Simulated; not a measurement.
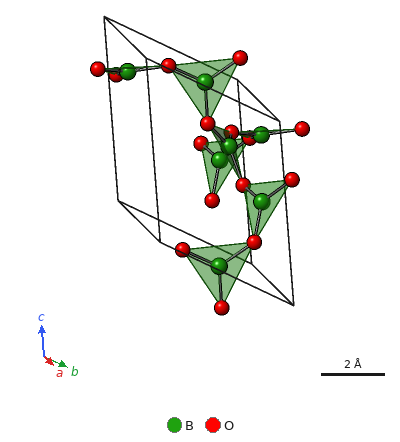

Fig. 1: The input geometry (polyhedral view of the cell of the calculation, seen slightly off an axis; polyhedra are completed across the faces of the cell).

**Single-point calculation of B₂O₃**

- system: B₂O₃ (10 atoms in the cell)
- method: DFT PBE, scalar-relativistic, plane waves, PAW, no spin polarisation

The structure was made by a generator, so it may or may not be a known phase.

### The input
```yaml
crystal:
  lattice:
    - [-3.4555296735, 3.4555296735, 3.4555296735]
    - [3.4555296735, -3.4555296735, 3.4555296735]
    - [3.4555296735, 3.4555296735, -3.4555296735]
  atoms:
    - { symbol: B, position: [0.6862193336, 0.6862193336, 0.6862193336] }
    - { symbol: B, position: [0.0, 0.8137806664, 0.5] }
    - { symbol: B, position: [0.5, 0.0, 0.8137806664] }
    - { symbol: B, position: [0.8137806664, 0.5, 0.0] }
    - { symbol: O, position: [0.7648298864, 0.75, 0.5148298864] }
    - { symbol: O, position: [0.5148298864, 0.7648298864, 0.75] }
    - { symbol: O, position: [0.75, 0.5148298864, 0.7648298864] }
    - { symbol: O, position: [0.25, 0.9851701136, 0.7351701136] }
    - { symbol: O, position: [0.9851701136, 0.7351701136, 0.25] }
    - { symbol: O, position: [0.7351701136, 0.25, 0.9851701136] }
basis:
  ecutwfc: 420
kpoints:
  mp_grid: { grid: [6, 6, 6] }
  band_path: { path: [VBM, CBM], npoints: 2 }
hamiltonian:
  xc: pbe
scf:
  occupations: { method: gaussian, width: 0.02 }
output:
  forces: false
  stress: false
  eigenvalues: true
checkpoint:
  read: start.run
  write: ck
  compress: false
  write_wavefunctions: false
  write_every: 100000
```

Run as:
```bash
dft run input.yaml --threads 4 --pin off --max-ram 8192MiB --backend cpu --events-out ev --progress --plain --runs-dir out
```

### Log
```
Warning: checkpoint.read: basis.xc_grid differs: saved 2, current 1 (points along each axis for each point of the dense box; where the key is left out runs that use forces, runs that use the stress, dielectric runs by a finite field, finite-displacement phonons, runs of phonons.displacement_patterns under a GGA or a meta-GGA, phonons by method: dfpt, dielectric runs by the response, runs on support functions, runs on PAW files under a meta-GGA or a hybrid on one, runs at kind: all_electron or under a hybrid on a GGA, runs under a text's formulas of a gradient, and runs on PAW files that evaluate rPW86 or Becke's exchange or LYP's correlation can take a finer level, which can go by the root key accuracy; a number is taken as typed: the saved number, typed, holds this deck to the state's level, where the deck is accepted there); the SCF iterates at this deck's level from the saved density; a trajectory continued from that state goes on on another energy surface; basis.xc_grid: 2, typed and accepted, keeps it on the saved one
Engine: dft, aarch64-unknown-linux-gnu
Pseudopotentials: kind: paw
Pseudopotential: B, paw, valence charge 3, recommended cutoff 420 eV (normal), B.paw
Pseudopotential: O, paw, valence charge 6, recommended cutoff 420 eV (normal), O.paw
Functional definition: PBE
  parameter kappa = 0.804
  parameter beta = 0.06672455060314922
  exchange = pbe_x(kappa = kappa, mu = beta*pi^2/3)
  correlation = pbe_c(beta = beta)
Crystal: 10 atoms, lattice volume = 165.046 Å³
Basis set: ecut = 420 eV, 3151 PW (Γ)
Bands: 34, of which v1, the nominal top of the filled ones, is band 24 counted from 1 (23 counted from 0)
Symmetry: 12 space group operations
Space group: I213 (ITA 199), of the structure as read, at distance tolerance 5.5e-5 Å
k-points: 18 of 216 (time reversal used)
Non-local potential: B, projectors of the file, l = 0: 2, l = 1: 2, l = 2: 1
Non-local potential: O, projectors of the file, l = 0: 2, l = 1: 2, l = 2: 1
PAW form: soft (Blöchl's): semilocal exchange-correlation on the pseudo side does not see the compensation charge
PAW one-centre angular grid: B, 110 points (default); XC on 64 Gauss nodes
PAW one-centre angular grid: O, 110 points (default); XC on 64 Gauss nodes
Initial density: read from a saved state, or passed on in memory by an earlier SCF of this step, an earlier step, the calling program or the single point that the run made first
Initial wavefunctions: pseudopotential atomic-orbital guess
Functional: x = pbe(κ = 0.804, μ = 0.2195149727645171), c = pbe(β = 0.06672455060314922)
iter 1 solved again at ethr=1.00e-7 eV; its pass at ethr=3.10e-3 eV (dr2=4.82e-5 eV) is discarded
SCF iter   1: F=—  HF=-4037.147081 eV  |F-HF|=—  |Δ(HF+E_count)|=         —  Δρ=4.70e-6  dr2=1.24e-8  ethr=1.00e-7  ⟨swp⟩=3.4  Hψ=4960  notcnv=0
eigensolver tolerance schedule: the retry pair's looser diagonalisation over-reported the residual by 3873.91 of it (diagonalisation noise at 0.14 of the residual, at the tolerance the schedule requests for it); recorded, not acted on — ethr = c·dr2/N_el stays at c = 1.0e-1
preconditioner: auto → Resta (q_TF=auto, 2.221 Å⁻¹)  ε∞=2.5  [insulator: Δε(μ)=6.028 eV  Ē_g=16.434 eV  σ=0.020 eV  W_gap=1.00  n_scr=18 (ndim 8)  ℏωp=20.0 eV  f_vac=0.398  D(μ)=0.00/eV (n_scr^D=0)  ε∞_Penn≈2.5]
SCF iter   2: F=-4037.147081 eV  HF=-4037.147081 eV  |F-HF|=2.41e-9  |Δ(HF+E_count)|=   1.73e-8  Δρ=2.31e-6  dr2=4.30e-9  ethr=2.59e-11  ⟨swp⟩=7.6  Hψ=2190  notcnv=0
SCF 1 converged in 2 iterations: F = -4037.147081 eV  dr2 = 4.30e-9
  greatest PAW one-centre occupation: 0.863 electrons in one spin orbital (limit 2), on the O atom at site 9 (counted from 0), in its partial waves of l = 0
NSCF: frozen V_eff on 18 k-points
NSCF: frozen V_eff on 18 k-points
NSCF: frozen V_eff on 18 k-points
NSCF: frozen V_eff on 18 k-points
NSCF: frozen V_eff on 18 k-points
NSCF: frozen V_eff on 5 k-points
NSCF: frozen V_eff on 2 k-points
NSCF: frozen V_eff on 18 k-points
NSCF: frozen V_eff on 2 k-points
NSCF: frozen V_eff on 10 k-points
NSCF: frozen V_eff on 6 k-points
NSCF: frozen V_eff on 13 k-points
NSCF: frozen V_eff on 13 k-points
NSCF: frozen V_eff on 5 k-points
NSCF: frozen V_eff on 3 k-points
SCF converged after 2 iterations
Free energy (F): -4037.147081 eV
Harris-Foulkes:  -4037.147081 eV  (|F-HF|=2.41e-9)
Internal energy: -4037.147081 eV  (E = F + TS)
E sigma→0 (E₀):  -4037.147081 eV
Fermi energy:    0.830879 eV
--- Per-component energies (eV) ---
  E_band       = -436.755863
  E_kinetic    = 1253.531439
  E_local      = -4645.154971  (includes V_loc(G=0)·N_el)
  E_nonlocal   = 337.121013
  E_hartree    = 1779.805267
  E_xc         = -565.422161
  E_vxc        = -709.347016  (∫ρ·V_xc dr)
  E_paw        = -1269.317018  (= ΣΔE_a)
  E_vpaw       = -232.531045  (= ΣTr[D̂ρ^β])
  E_aug_tail   = 0.015509  (compensation charges beyond the density's cutoff)
  E_ewald      = -927.726161
  E_smearing   = -0.000000  (= −TS)
  E_closure    = -0.000000  (closes the sum)
  Σ components = -4037.147081   (vs F -4037.147081, Δ=0.00e0)
--- Band table (eV; the first three rows and the last of 18) ---
  k-point 0: bands = ["-21.6360", "-20.3217", "-20.3217", "-20.3217", "-19.5898", "-19.5898", "-9.7286", "-9.7286", "-9.7286", "-8.2038", "-8.2038", "-8.2038", "-4.6918", "-4.6918", "-4.6918", "-4.0779", "-4.0738", "-4.0738", "-3.1910", "-3.1910", "-3.1910", "-2.3269", "-2.3269", "-2.3269", "3.8448", "4.6501", "6.6030", "6.6030", "6.6030", "9.0455", "9.0455", "9.0455", "10.3136", "10.3136"]
  k-point 1: bands = ["-21.5959", "-20.6042", "-20.3263", "-20.0824", "-19.5857", "-19.5811", "-10.0844", "-9.7456", "-9.3375", "-8.2040", "-8.1869", "-8.1417", "-4.8830", "-4.8697", "-4.7641", "-4.2115", "-4.0101", "-3.8771", "-3.2377", "-3.0630", "-2.9972", "-2.4825", "-2.3331", "-2.2218", "4.0581", "4.7647", "6.3596", "6.5176", "6.6219", "8.2630", "9.0721", "9.3049", "10.1838", "10.4427"]
  k-point 2: bands = ["-21.4889", "-20.8734", "-20.3353", "-19.9315", "-19.5775", "-19.5585", "-10.3289", "-9.7772", "-9.0167", "-8.2024", "-8.1399", "-8.0237", "-5.1912", "-5.0912", "-4.9796", "-4.3213", "-3.9513", "-3.6047", "-3.1911", "-2.9303", "-2.7442", "-2.5941", "-2.3549", "-2.1932", "4.5414", "5.1840", "5.9500", "6.3257", "6.5322", "7.3595", "8.6419", "9.2438", "9.7452", "10.1887"]
  k-point 17: bands = ["-21.0220", "-21.0220", "-21.0220", "-19.5573", "-19.5573", "-19.5573", "-10.8217", "-8.9330", "-8.9330", "-8.9330", "-7.7224", "-7.7224", "-5.4253", "-5.4253", "-5.4253", "-4.2718", "-3.7446", "-3.7446", "-3.7446", "-2.5285", "-2.5285", "-2.2112", "-2.2112", "-2.2112", "5.4253", "5.4253", "5.4253", "6.3741", "7.4992", "7.4992", "7.4992", "8.4328", "8.4328", "8.4328"]
```

### Results in brief

| quantity | value |
| --- | --- |
| outcome | converged |
| space group (tolerance 0.01 Å) | I2₁3 (199) |
| electrons treated | 48 |
| free energy | −4037.1471 eV |
| Fermi energy | 0.831 eV |
| gap on the k-point mesh | 6.03 eV |
| gap on the band path | 6.02 eV |
| hardware | 4 threads of Arm Neoverse V2, 24 GiB of memory available, shared host |
| wall time | 11 s (CPU time 42 s) |
| peak memory | 0.44 GiB |
